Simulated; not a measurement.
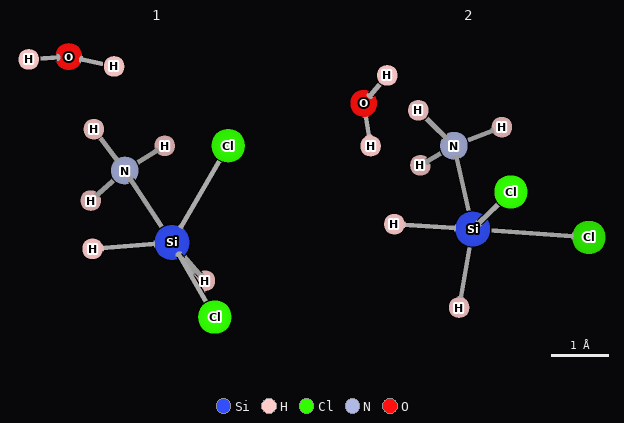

Two geometries of SiNH$_{7}$OCl$_{2}$ (started from a transition state, displaced along its imaginary mode), drawn at one scale. One is the start of a relaxation, the other its converged end. Style: ball-and-stick. Shown from a free direction.

These are results of RKS PBE0-D4/def2-TZVP, not measurements. Settings: force threshold 0.005 eV/Å; at most 200 steps.

Question: Which geometry has the lower energy?

Answer: Structure 1 is the relaxed one. The atom that moves furthest after the best rigid fit is a Cl atom (2.47 Å). Largest moves by element: Cl 2.47 Å, H 1.70 Å, O 0.89 Å, N 0.59 Å, Si 0.35 Å. Some distances before and after: H–O 1.404 → 1.947 Å, N–Si 1.890 → 2.157 Å, H–O 0.782 → 0.960 Å, Cl–Si 2.233 → 2.101 Å. Bond angles that change, for instance: Cl–Si–N 109.5° → 177.4°, H–Si–Cl 175.8° → 116.1°, H–Si–N 125.1° → 82.9°. After 39 accepted moves (40 points after the start) the energy has fallen by 60.7 kcal/mol. Largest force component: 18 eV/Å at the start, 0.0039 eV/Å at the end. The line search rejected the trial step at point 15 of the run, counted from 0. Cost: 3.1 min on 8 threads of Intel Xeon @ 2.50GHz (shared host).
